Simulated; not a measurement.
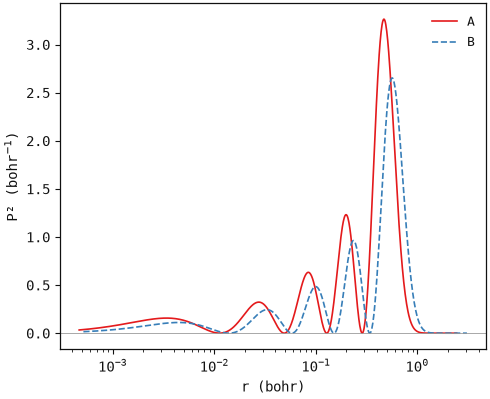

Two nuclei with the same 72 electrons, [Xe] 4f14 5d4 (high spin), were computed: Bh³⁵⁺; Bk²⁵⁺. Method: scalar-relativistic Kohn-Sham, BLYP, spin-polarised, spherical densities, finite nucleus; computed with the in-house radial solver.

The plot shows P² of the 5s up orbital in both runs (large components where relativistic).

Question: Assign A and B.

Answer: A is Bh³⁵⁺ (⟨r⟩ = 0.475 bohr, eigenvalue −1618 eV); B is Bk²⁵⁺ (⟨r⟩ = 0.579 bohr, eigenvalue −971.1 eV). The larger nuclear charge pulls the orbital in.

Run times: of two timed runs behind this, the shorter needed 0.21 s of wall time and the longer 0.22 s, on one thread (processor not recorded).
